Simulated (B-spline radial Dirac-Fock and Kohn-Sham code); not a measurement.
Atomic Th. Method: Dirac partial waves in the static Dirac–Fock field with Furness–McCarthy exchange, no polarisation or absorption (computed with a B-spline radial atomic code).

A figure with this caption is to be made: «Differential cross section for elastic electron scattering against angle at 50.0 eV, computed at the marked angles.» What will it show?

At 50.0 eV the cross section is 228 bohr²/sr at 0°, 0.21 at 90° and 14 at 180°, with minima near 60°, 100° and 150°; the integral is 65.8 bohr². The model is rough under about 200 eV.

Here it is:

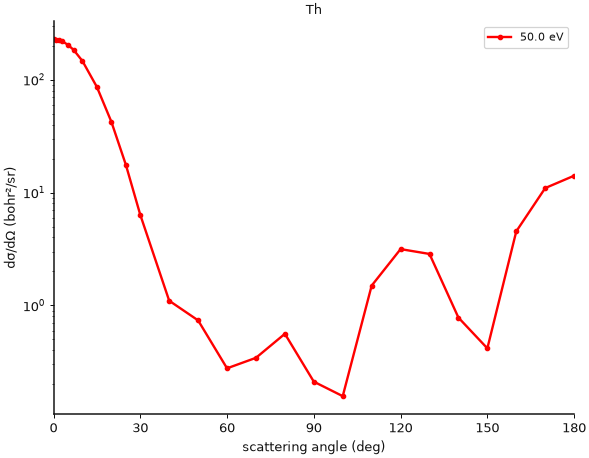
